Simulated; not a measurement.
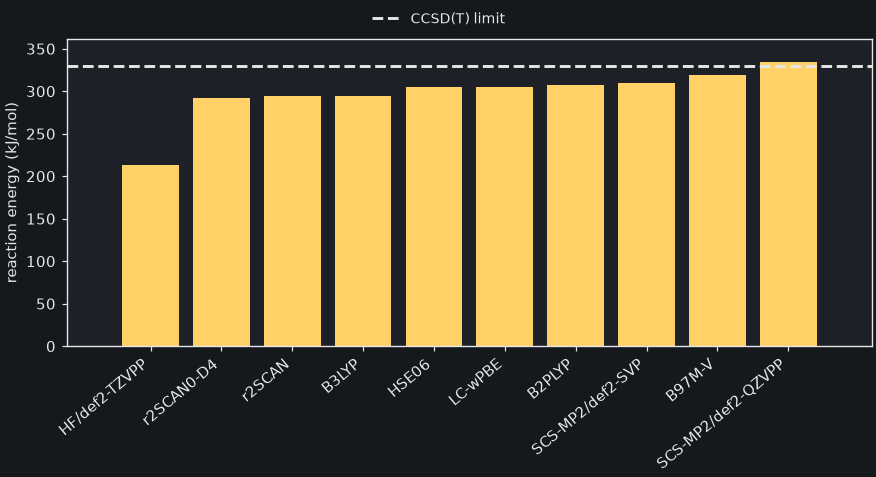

Electronic reaction energy of CH₅FGe (F[CH2][GeH3]) → CH₂F ([CH2]F) [doublet] + GeH₃ ([GeH3]) [doublet] (SMILES in brackets) at several levels (functionals in def2-TZVPP unless a basis is named), isolated molecules at PBE0-D4 triple-zeta geometries, minima by their frequencies, no zero-point or thermal terms. The line is frozen-core CCSD(T) at the basis limit (MP2 extrapolated from triple and quadruple zeta, plus CCSD(T) less MP2 in a smaller set). B2PLYP holds a correlation term that converges slowly with the basis, so part of the distance to the limit is basis error. No dispersion term is added to r2SCAN, B3LYP, HSE06, LC-wPBE and B2PLYP. The distance of SCS-MP2/def2-SVP and SCS-MP2/def2-QZVPP to the limit includes basis error. The limit lies 10.6 kJ/mol from CCSD(T)/def2-TZVPP, so the line itself is uncertain by a part of that.

> Which level comes closest to the line (CCSD(T) limit), and which misses most?

Closest SCS-MP2/def2-QZVPP (334.7 kJ/mol), against 329.4 kJ/mol; farthest HF/def2-TZVPP (213.1 kJ/mol).

> Give the values.

| level | kJ/mol | less CCSD(T) limit |
| --- | --- | --- |
| HF/def2-TZVPP | 213.1 | −116.4 |
| r2SCAN0-D4 | 292.6 | −36.8 |
| r2SCAN | 294.4 | −35.1 |
| B3LYP | 295.0 | −34.5 |
| HSE06 | 304.6 | −24.9 |
| LC-wPBE | 304.9 | −24.6 |
| B2PLYP | 307.6 | −21.9 |
| SCS-MP2/def2-SVP | 309.3 | −20.2 |
| B97M-V | 319.4 | −10.1 |
| SCS-MP2/def2-QZVPP | 334.7 | 5.3 |
| CCSD(T) limit | 329.4 | 0.0 |

Caveats: no scalar relativity up to krypton; outer-core shells are correlated without core-valence functions, which makes the correlated values less sure.
